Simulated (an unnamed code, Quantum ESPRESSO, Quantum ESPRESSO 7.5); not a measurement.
**honeycomb InAs, 2 layers, AA stacking: response to a perpendicular field**

How does honeycomb InAs, 2 layers, AA stacking respond to a gate-like field without added charge?

Method: plane-wave DFT, LDA, GBRV ultrasoft pseudopotentials (geometry and cross-check by the unnamed code with PAW datasets; geometry under PBE-D3(BJ)), in Quantum ESPRESSO 7.5.

### 1. Set-up

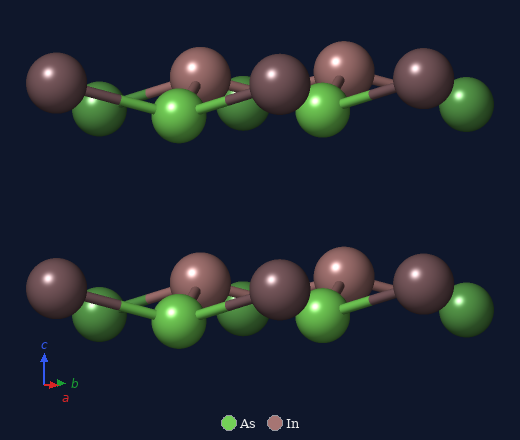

Start, viewed from the side, with the c axis up; arsenic green, indium brown. 1×2×1 cells are drawn. Some periodic images of atoms are drawn too.

The cell holds 4 atoms: 2 As and 2 In. Cell: a = 4.360 Å, b = 4.360 Å, c = 21.620 Å, α = 90.0°, β = 90.0°, γ = 120.0°. It derives from InAs. Vacuum lies along c.

This sheet is a model structure: its symmetry is held, and its stability is not tested here.

### 2. Relaxation with the unnamed code

The geometry comes first, from a plane-wave PAW code, so that the later runs on this slab share one structure.

Input file input.yaml:

```yaml
crystal:
  lattice:
    - [4.36, 0.0, 0.0]
    - [-2.18, 3.7758707605, 0.0]
    - [0.0, 0.0, 21.62]
  atoms:
    - { symbol: As, position: [0.6666666667, 0.3333333333, 0.3931544866] }
    - { symbol: In, position: [0.3333333333, 0.6666666667, 0.4236817761] }
    - { symbol: As, position: [0.6666666667, 0.3333333333, 0.5763182239] }
    - { symbol: In, position: [0.3333333333, 0.6666666667, 0.6068455134] }
kpoints:
  mp_grid: { grid: [6, 6, 1] }
hamiltonian:
  xc: pbe
  dispersion: d3bj
scf:
  occupations: { method: fermi_dirac, width: 0.05 }
  convergence: { dr2_threshold: 1.0e-08 }
efield:
  axis: 3
  dipole_correction: true
  ramp_position: 0.97
  ramp_width: 0.04
relax:
  f_tol: 0.01
  cell: { fix: [c, alpha, beta] }
output:
  write_potential: true
  write_density: true
  volumetric_format: npy
```

Started as:

```bash
$ dft run input.yaml --threads 4 --pin off --max-ram 8192MiB --backend cpu --events-out ev --progress --plain --runs-dir out
```

Numbers of over 12 decimals in the logs are rounded to 6 here.

The log of the run:

```text
Warning: relax.cell: scf.convergence.dr2_threshold = 1e-8 eV is looser than the 4e-10 eV advised for a relaxation that steers and ends on the stress (1e-10 eV for each atom of the cell: 4). What an SCF threshold leaves in a stress goes as its square root, and in the free energy as the threshold itself, and one threshold admits the most on a small cell: [figures from the program's tests cut] Set scf.convergence.dr2_threshold to 4e-10 eV or tighter. The threshold is an SCF's pass mark: one that does not reach it within its budget of iterations ends unconverged, or closes short of it on a stop that the run arms, and scf.convergence.dr2_threshold's page says what that costs each kind of run
Engine: dft, aarch64-unknown-linux-gnu
Pseudopotentials: kind: paw
Pseudopotential: As, paw, valence charge 15, recommended cutoff 420 eV (normal), As.paw
Pseudopotential: In, paw, valence charge 13, recommended cutoff 420 eV (normal), In.paw
Functional definition: PBE
  parameter kappa = 0.804
  parameter beta = 0.066725
  exchange = pbe_x(kappa = kappa, mu = beta*pi^2/3)
  correlation = pbe_c(beta = beta)
Crystal: 4 atoms, lattice volume = 355.926 Å³
Basis set: ecut = 420 eV, 6991 PW (Γ), exchange–correlation on 60×60×300 points (8 copies of the dense FFT grid, shifted against one another)
Bands: 34, of which v1, the nominal top of the filled ones, is band 28 counted from 1 (27 counted from 0)
Symmetry: 6 space group operations
Space group: P3m1 (ITA 156), of the structure as read, at distance tolerance 7.1e-5 Å
k-points: 7 of 36 (time reversal used)
Non-local potential: As, projectors of the file, l = 0: 2, l = 1: 2, l = 2: 3, l = 3: 1
Non-local potential: In, projectors of the file, l = 0: 2, l = 1: 2, l = 2: 2, l = 3: 2
PAW form: soft (Blöchl's): semilocal exchange-correlation on the pseudo side does not see the compensation charge
PAW one-centre angular grid: As, 590 points (default); XC on 64 Gauss nodes
PAW one-centre angular grid: In, 590 points (default); XC on 64 Gauss nodes
Initial density: superposition of atomic densities (neutral atoms: chi_scale 0, normalization atom), corrected by the library's trained network
Initial wavefunctions: pseudopotential atomic-orbital guess
Functional: x = pbe(κ = 0.804, μ = 0.219515), c = pbe(β = 0.066725)
SCF iter   1: F=—  HF=-20907.973455 eV  |F-HF|=—  |Δ(HF+E_count)|=         —  Δρ=2.17e-3  dr2=5.34e-2  ethr=1.77e-3  p=0.105 e·Å  D=5.32e-2 V/Å  ΔV_dip=-1.15 eV  dr2_dipole=3.12e-3  V_vac-E_F(+/−)=3.84/4.99 eV  ⟨swp⟩=7.0  Hψ=1093  notcnv=0
efield: sawtooth ramp at fractional position 0.9700 (set: `efield.ramp_position`, or a place that a band, a saddle search or an elastic batch's reference lends), width 0.0400; the density the first Hamiltonian is built on has a dipole p = 0.105 e·Å; the dipole correction subtracts the counter field D = 5.32e-2 V/Å, which shifts the + side's vacuum level by -1.15 eV against the − side's; the planar-averaged density in the ramp window peaks in size at 1.8e-5 e/Å³
preconditioner: auto → LDOS  [metal: Δε(μ)=0.065 eV  Ē_g=13.170 eV  σ=0.050 eV  W_gap=0.29  n_scr=54 (ndim 8)  ℏωp=11.8 eV  f_vac=0.621  D(μ)=0.70/eV (n_scr^D=4)  β→1.0]
SCF iter   2: F=—  HF=-20907.975510 eV  |F-HF|=—  |Δ(HF+E_count)|=   2.05e-3  Δρ=1.68e-3  dr2=4.22e-2  ethr=9.54e-5  p=0.105 e·Å  D=5.33e-2 V/Å  ΔV_dip=-1.15 eV  dr2_dipole=3.27e-3  V_vac-E_F(+/−)=3.95/5.10 eV  ⟨swp⟩=3.1  Hψ=458  notcnv=0  defer=4
SCF iter   3: F=—  HF=-20907.968806 eV  |F-HF|=—  |Δ(HF+E_count)|=   6.70e-3  Δρ=7.05e-4  dr2=9.09e-3  ethr=7.53e-5  p=0.119 e·Å  D=6.03e-2 V/Å  ΔV_dip=-1.30 eV  dr2_dipole=3.49e-5  V_vac-E_F(+/−)=3.77/5.07 eV  ⟨swp⟩=3.0  Hψ=388  notcnv=0  defer=4
SCF iter   4: F=—  HF=-20907.967416 eV  |F-HF|=—  |Δ(HF+E_count)|=   1.39e-3  Δρ=2.22e-4  dr2=5.65e-4  ethr=1.62e-5  p=0.116 e·Å  D=5.92e-2 V/Å  ΔV_dip=-1.28 eV  dr2_dipole=1.17e-4  V_vac-E_F(+/−)=3.81/5.09 eV  ⟨swp⟩=2.1  Hψ=386  notcnv=0  defer=4
SCF iter   5: F=—  HF=-20907.967301 eV  |F-HF|=—  |Δ(HF+E_count)|=   1.15e-4  Δρ=5.60e-5  dr2=5.16e-5  ethr=1.01e-6  p=0.118 e·Å  D=6.01e-2 V/Å  ΔV_dip=-1.30 eV  dr2_dipole=6.74e-6  V_vac-E_F(+/−)=3.80/5.10 eV  ⟨swp⟩=2.0  Hψ=364  notcnv=0  defer=4
SCF iter   6: F=—  HF=-20907.967281 eV  |F-HF|=—  |Δ(HF+E_count)|=   1.98e-5  Δρ=2.67e-5  dr2=1.44e-5  ethr=9.22e-8  p=0.118 e·Å  D=6.02e-2 V/Å  ΔV_dip=-1.30 eV  dr2_dipole=5.41e-6  V_vac-E_F(+/−)=3.80/5.10 eV  ⟨swp⟩=2.0  Hψ=321  notcnv=0  defer=4
SCF iter   7: F=—  HF=-20907.967277 eV  |F-HF|=—  |Δ(HF+E_count)|=   3.83e-6  Δρ=6.90e-6  dr2=1.94e-7  ethr=2.57e-8  p=0.119 e·Å  D=6.04e-2 V/Å  ΔV_dip=-1.31 eV  dr2_dipole=2.41e-8  V_vac-E_F(+/−)=3.80/5.10 eV  ⟨swp⟩=2.0  Hψ=320  notcnv=0  defer=4
SCF iter   8: F=—  HF=-20907.967336 eV  |F-HF|=—  |Δ(HF+E_count)|=   5.88e-5  Δρ=1.82e-6  dr2=1.37e-8  ethr=3.46e-10  p=0.119 e·Å  D=6.04e-2 V/Å  ΔV_dip=-1.31 eV  dr2_dipole=5.87e-10  V_vac-E_F(+/−)=3.80/5.10 eV  ⟨swp⟩=2.1  Hψ=373  notcnv=0  defer=3
SCF iter   9: F=-20907.967336 eV  HF=-20907.967336 eV  |F-HF|=4.87e-9  |Δ(HF+E_count)|=   2.52e-8  Δρ=4.06e-7  dr2=4.80e-10  ethr=1.79e-11  p=0.119 e·Å  D=6.04e-2 V/Å  ΔV_dip=-1.31 eV  dr2_dipole=4.40e-11  V_vac-E_F(+/−)=3.80/5.10 eV  ⟨swp⟩=8.1  Hψ=1418  notcnv=0
SCF 1 converged in 9 iterations: F = -20907.967336 eV  dr2 = 4.80e-10
  greatest PAW one-centre occupation: 0.999 electrons in one spin orbital (limit 2), on the As atom at site 0 (counted from 0), in its partial waves of l = 2
relax step   1: F+E_penalty+E_count = -20907.96733579 eV  Δ(F+E_penalty+E_count) = +0.000e0 eV  max|allowed force component| = 1.986e-1 eV/Å  Δτ_max = 0.0000 Å  P = -0.014 GPa  Ω = 355.926 Å³  fix = [c, alpha, beta]  reactions: c +0.407 GPa  (9 SCF iters, accepted)
Crystal: 4 atoms, lattice volume = 351.646 Å³
Basis set: ecut = 420 eV, 6871 PW (Γ), exchange–correlation on 60×60×300 points (8 copies of the dense FFT grid, shifted against one another)
Initial density: handed on by an earlier stage of this run
Initial wavefunctions: those handed on with the density
iter 1 solved again at ethr=1.81e-4 eV; its pass at ethr=3.10e-3 eV (dr2=1.01e-1 eV) is discarded
SCF iter   1: F=—  HF=-20908.023504 eV  |F-HF|=—  |Δ(HF+E_count)|=         —  Δρ=4.99e-3  dr2=1.02e-1  ethr=1.81e-4  p=0.117 e·Å  D=6.04e-2 V/Å  ΔV_dip=-1.31 eV  dr2_dipole=6.81e-3  V_vac-E_F(+/−)=3.90/5.20 eV  ⟨swp⟩=1.6  Hψ=1265  notcnv=0
[...]
preconditioner: auto → LDOS  [insulator: Δε(μ)=0.155 eV  Ē_g=13.128 eV  σ=0.050 eV  W_gap=0.62  n_scr=54 (ndim 8)  ℏωp=11.9 eV  f_vac=0.604  D(μ)=0.49/eV (n_scr^D=2)  ε∞_Penn≈1.8  β→1.0]
SCF iter   2: F=—  HF=-20908.014617 eV  |F-HF|=—  |Δ(HF+E_count)|=   2.42e-3  Δρ=1.06e-3  dr2=1.76e-2  ethr=1.10e-5  p=0.141 e·Å  D=7.25e-2 V/Å  ΔV_dip=-1.57 eV  dr2_dipole=8.20e-5  V_vac-E_F(+/−)=3.73/5.30 eV  ⟨swp⟩=2.9  Hψ=412  notcnv=0  recentre
SCF iter   3: F=—  HF=-20908.011455 eV  |F-HF|=—  |Δ(HF+E_count)|=   3.16e-3  Δρ=5.12e-4  dr2=1.67e-3  ethr=1.10e-5  p=0.147 e·Å  D=7.56e-2 V/Å  ΔV_dip=-1.64 eV  dr2_dipole=6.78e-5  V_vac-E_F(+/−)=3.64/5.28 eV  ⟨swp⟩=2.1  Hψ=414  notcnv=0  defer=1
SCF iter   4: F=—  HF=-20908.011249 eV  |F-HF|=—  |Δ(HF+E_count)|=   2.07e-4  Δρ=8.00e-5  dr2=4.33e-5  ethr=2.98e-6  p=0.144 e·Å  D=7.42e-2 V/Å  ΔV_dip=-1.60 eV  dr2_dipole=7.28e-6  V_vac-E_F(+/−)=3.66/5.27 eV  ⟨swp⟩=2.0  Hψ=367  notcnv=0  defer=1
SCF iter   5: F=—  HF=-20908.011226 eV  |F-HF|=—  |Δ(HF+E_count)|=   2.33e-5  Δρ=2.22e-5  dr2=1.52e-6  ethr=7.74e-8  p=0.145 e·Å  D=7.45e-2 V/Å  ΔV_dip=-1.61 eV  dr2_dipole=1.23e-7  V_vac-E_F(+/−)=3.66/5.27 eV  ⟨swp⟩=2.0  Hψ=329  notcnv=0  defer=1
SCF iter   6: F=—  HF=-20908.011282 eV  |F-HF|=—  |Δ(HF+E_count)|=   5.65e-5  Δρ=5.66e-6  dr2=1.11e-7  ethr=2.71e-9  p=0.144 e·Å  D=7.44e-2 V/Å  ΔV_dip=-1.61 eV  dr2_dipole=2.11e-9  V_vac-E_F(+/−)=3.66/5.27 eV  ⟨swp⟩=2.0  Hψ=325  notcnv=0  defer=1
SCF iter   7: F=-20908.011282 eV  HF=-20908.011282 eV  |F-HF|=2.62e-8  |Δ(HF+E_count)|=   2.53e-7  Δρ=1.29e-6  dr2=5.01e-9  ethr=1.79e-11  p=0.144 e·Å  D=7.44e-2 V/Å  ΔV_dip=-1.61 eV  dr2_dipole=1.01e-10  V_vac-E_F(+/−)=3.66/5.27 eV  ⟨swp⟩=7.3  Hψ=1584  notcnv=0
SCF 3 converged in 7 iterations: F = -20908.011282 eV  dr2 = 5.01e-9
relax step   3: F+E_penalty+E_count = -20908.01128236 eV  Δ(F+E_penalty+E_count) = -2.637e-3 eV  max|allowed force component| = 2.197e-2 eV/Å  Δτ_max = 0.0576 Å  P = -0.023 GPa  Ω = 351.170 Å³  energy of the carried Pulay correction = +3.055e-4 eV  fix = [c, alpha, beta]  reactions: c +0.015 GPa  (7 SCF iters, accepted)
[...]
relax step   4: F+E_penalty+E_count = -20908.01162364 eV  Δ(F+E_penalty+E_count) = -3.413e-4 eV  max|allowed force component| = 3.920e-3 eV/Å  Δτ_max = 0.0106 Å  P = +0.002 GPa  Ω = 350.220 Å³  energy of the carried Pulay correction = +3.670e-4 eV  fix = [c, alpha, beta]  reactions: c +0.000 GPa  (7 SCF iters, accepted)
Initial wavefunctions: pseudopotential atomic-orbital guess (no wavefunctions were taken with the density)
iter 1 solved again at ethr=6.82e-8 eV; its pass at ethr=3.10e-3 eV (dr2=3.82e-5 eV) is discarded
SCF iter   1: F=—  HF=-20908.011220 eV  |F-HF|=—  |Δ(HF+E_count)|=         —  Δρ=1.39e-5  dr2=1.29e-7  ethr=6.82e-8  p=0.147 e·Å  D=7.61e-2 V/Å  ΔV_dip=-1.65 eV  dr2_dipole=7.40e-11  V_vac-E_F(+/−)=3.63/5.27 eV  ⟨swp⟩=4.1  Hψ=1779  notcnv=0
efield: sawtooth ramp at fractional position 0.9700 (set: `efield.ramp_position`, or a place that a band, a saddle search or an elastic batch's reference lends), width 0.0400; the density the first Hamiltonian is built on has a dipole p = 0.147 e·Å; the dipole correction subtracts the counter field D = 7.61e-2 V/Å, which shifts the + side's vacuum level by -1.65 eV against the − side's; the planar-averaged density in the ramp window peaks in size at 1.9e-7 e/Å³
preconditioner: auto → LDOS  [insulator: Δε(μ)=0.183 eV  Ē_g=13.132 eV  σ=0.050 eV  W_gap=0.70  n_scr=54 (ndim 8)  ℏωp=11.9 eV  f_vac=0.604  D(μ)=0.42/eV (n_scr^D=2)  ε∞_Penn≈1.8  β→1.0]
SCF iter   2: F=—  HF=-20908.011255 eV  |F-HF|=—  |Δ(HF+E_count)|=   3.51e-5  Δρ=5.72e-6  dr2=7.62e-8  ethr=2.30e-10  p=0.147 e·Å  D=7.61e-2 V/Å  ΔV_dip=-1.65 eV  dr2_dipole=1.00e-12  V_vac-E_F(+/−)=3.63/5.27 eV  ⟨swp⟩=2.6  Hψ=444  notcnv=0
SCF iter   3: F=-20908.011255 eV  HF=-20908.011255 eV  |F-HF|=5.29e-9  |Δ(HF+E_count)|=   5.71e-8  Δρ=1.26e-6  dr2=3.91e-9  ethr=1.79e-11  p=0.147 e·Å  D=7.61e-2 V/Å  ΔV_dip=-1.65 eV  dr2_dipole=1.50e-11  V_vac-E_F(+/−)=3.63/5.27 eV  ⟨swp⟩=10.4  Hψ=1874  notcnv=0
SCF 5 converged in 3 iterations: F = -20908.011255 eV  dr2 = 3.91e-9
relax step   5: F+E_penalty+E_count = -20908.01125462 eV  Δ(F+E_penalty+E_count) = +3.690e-4 eV  max|allowed force component| = 3.942e-3 eV/Å  Δτ_max = 0.0000 Å  P = +0.002 GPa  Ω = 350.220 Å³  fix = [c, alpha, beta]  reactions: c +0.000 GPa  stress off target by 3.51e-3 GPa on what of the cell is left free  SCF on the basis re-selected at this cell (its energy is not comparable with the rows above)  (3 SCF iters)
basis re-selected at this cell: Δ(F+E_penalty+E_count) = +3.690e-4 eV, ΔP = -0.000 GPa vs the last step (what re-selecting the basis moved, of the pressure what is left beyond the Pulay correction that the steps carried, after the strain that the cell walked since its last selection, with what the two solves' SCF thresholds leave and, on support functions, any second-order correction that the steps lacked; it is no m [...]
SCF converged after 3 iterations
Free energy (F): -20908.011255 eV
Harris-Foulkes:  -20908.011255 eV  (|F-HF|=5.29e-9)
Internal energy: -20908.007485 eV  (E = F + TS)
E sigma→0 (E₀):  -20908.009370 eV
Entropy (-TS):   -0.003770 eV (-0.942 meV/atom)
Fermi energy:    -0.551079 eV
Dipole field:    D = 0.076113 V/Å  (p = 0.147311 e·Å, saw-weighted, corrected)
Work function:   Φ+ = 3.6269 eV   Φ− = 5.2725 eV
Levels:          The Fermi level and band energies are counted from a zero that moves with the ramp; work functions are not
--- Per-component energies (eV) ---
  E_band       = -1092.887272
  E_kinetic    = 688.609882
  E_local      = -33106.287987  (includes V_loc(G=0)·N_el)
  E_nonlocal   = -607.949827
  E_hartree    = 16213.587167
  E_xc         = -587.127373
  E_vxc        = -354.153793  (∫ρ·V_xc dr)
  E_paw        = -11978.195638  (= ΣΔE_a)
  E_vpaw       = -139.470190  (= ΣTr[D̂ρ^β])
  E_aug_tail   = 0.000069  (compensation charges beyond the density's cutoff)
  E_efield     = 0.005606  (sawtooth field / dipole correction)
  E_vefield    = -0.803247  (∫n·V_field dr)
  E_ewald      = 8470.090811
  E_disp       = -0.740195  (pairwise vdW)
  E_smearing   = -0.003770  (= −TS)
  E_closure    = 0.000000  (closes the sum)
  Σ components = -20908.011255   (vs F -20908.011255, Δ=0.00e0)
--- Forces (eV/Å), atoms counted from 1 ---
  atom   1  As     0.00000000     0.00000000    -0.00394323
  atom   2  In     0.00000000    -0.00000000     0.00257179
  atom   3  As     0.00000000     0.00000000     0.00162599
  atom   4  In     0.00000000    -0.00000000    -0.00025914
  max |Σ_I F_I| component: 4.59e-6 eV/Å
--- Stress (GPa, compression-positive) ---
        0.003509       0.000000       0.000000
        0.000000       0.003509       0.000000
        0.000000       0.000000       0.000228
  P = ⅓ Tr σ = 0.0024 GPa (0.024 kbar)
--- Band table (eV; the first three rows and the last of 7) ---
  k-point 0: bands = [... 24 lower, -1.4421, -1.4421, -0.7348, -0.7348, -0.4875, 0.1696, 1.6705, 3.2549, ... 2 higher]
  k-point 1: bands = [... 24 lower, -2.5983, -1.8309, -1.7790, -1.1228, 0.6271, 1.4329, 1.8973, 2.9154, ... 2 higher]
  k-point 2: bands = [... 24 lower, -2.6265, -2.4308, -1.7221, -1.4764, 0.5857, 1.1011, 1.7349, 2.3345, ... 2 higher]
  k-point 6: bands = [... 24 lower, -4.0379, -3.3178, -1.7365, -0.6707, -0.0506, 1.2181, 3.2497, 4.4063, ... 2 higher]
--- Relaxed structure (4 steps of the walk, 4 accepted, 1 SCFs on fresh bases) ---
  F+E_penalty+E_count = -20908.01125462 eV   max|allowed force component| = 3.942e-3 eV/Å   (the final SCF, on the basis selected at the relaxed cell)
  cell:  # Å, volume = 350.2201 Å³
    - [4.324913, 0, 0]
    - [-2.162457, 3.745485, 0]
    - [0, 0, 21.62]
  atoms:
    - { symbol: As, position: [0.666667, 0.333333, 0.382647] }
    - { symbol: In, position: [0.333333, 0.666667, 0.415074] }
    - { symbol: As, position: [0.666667, 0.333333, 0.584825] }
    - { symbol: In, position: [0.333333, 0.666667, 0.617454] }
```

The job ended after 13 s (4 threads of Arm Neoverse V1, shared host; peak memory 0.65 GiB; 44 s of CPU time).

Relaxation path:

| step | energy less that of the first step (eV) | largest force component (eV/Å) | pressure (GPa) | volume (Å³) |
| --- | --- | --- | --- | --- |
| 1 | 0.0000 | 0.1986 | -0.01 | 355.93 |
| 2 | -0.0413 | 0.0860 | -0.09 | 351.65 |
| 3 | -0.0439 | 0.0220 | -0.02 | 351.17 |
| 4 | -0.0443 | 0.0039 | 0.00 | 350.22 |
| 5* | -0.0439 | 0.0039 | 0.00 | 350.22 |

Relaxation steps marked * repeat the geometry before them on a plane-wave basis chosen anew for their cell, so energy and pressure can jump there.

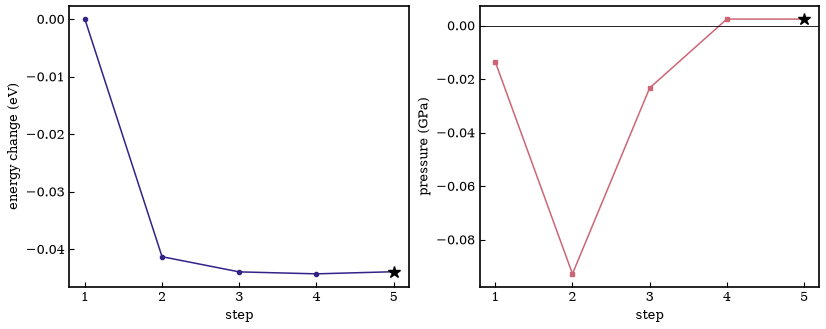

Energy and pressure along the relaxation. Stars mark steps on a basis chosen anew.

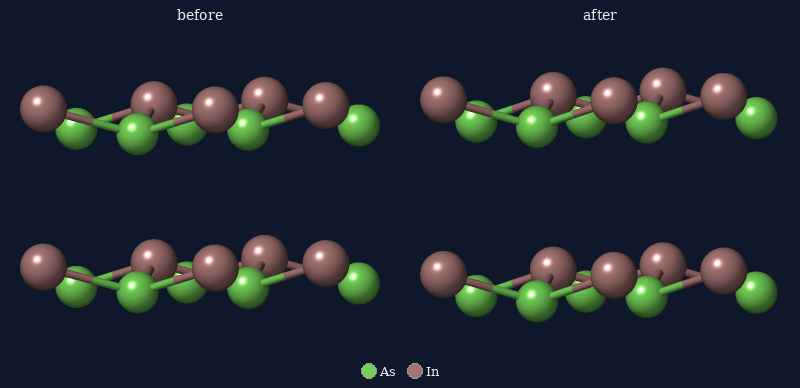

Before and after, at one scale.

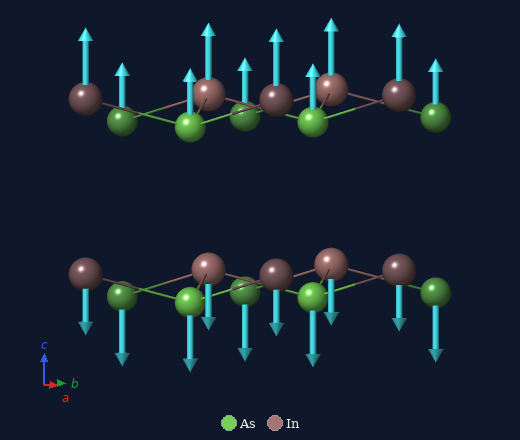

Displacements in the relaxation, exaggerated, measured against the changing cell; the longest in the cell stands for 0.23 Å. 1×2×1 cells are drawn. Some periodic images of atoms are drawn too.

| cell as run | before | after | change |
| --- | --- | --- | --- |
| a (Å) | 4.360 | 4.325 | -0.8 % |
| b (Å) | 4.360 | 4.325 | -0.8 % |

The atoms that moved most (Å, along periodic axes as changes of fractional coordinates times the final cell, across vacuum about the mean position):

| atom | dx | dy | dz | length |
| --- | --- | --- | --- | --- |
| In4 | 0.000 | 0.000 | 0.229 | 0.229 |
| As1 | 0.000 | 0.000 | -0.227 | 0.227 |
| In2 | 0.000 | 0.000 | -0.186 | 0.186 |
| As3 | 0.000 | 0.000 | 0.184 | 0.184 |

The relaxed structure:

```xyz
4
Lattice="4.3249 0.0000 0.0000 -2.1625 3.7455 0.0000 0.0000 0.0000 21.6200" Properties=species:S:1:pos:R:3
As    2.1625    1.2485    8.2728
In    0.0000    2.4970    8.9739
As    2.1625    1.2485   12.6439
In    0.0000    2.4970   13.3493
```

This step gave:

| Item | Value |
| --- | --- |
| free energy | -20908.0113 eV |
| energy at zero smearing | -20908.0094 eV |
| smearing term TS | 0.003770 eV |
| Fermi energy | -0.5511 eV |
| gap by band count | 0.1832 eV |
| symmetry operations | 6 |
| dipole along the normal | 0.1473 e·Å |
| vacuum level at the upper face over a Fermi level inside the gap | 3.627 eV |
| vacuum level at the lower face over a Fermi level inside the gap | 5.272 eV |

[end of part 1 of 6]

[Logs are printed without paths, hosts, clocks, repeated set-up lines and the standing remarks that a program may print on its own settings, such as how far it seeks lower states.]

[Hosts, paths, dates, database ids (printed as entryN), source tags and the programs' standing remarks are cut or masked in the printed files.]

[Maps of the electrostatic potential energy from the unnamed code leave out the sawtooth potential of an applied field or a dipole correction, so their vacuum need not be flat; planar profiles and work functions include it.]
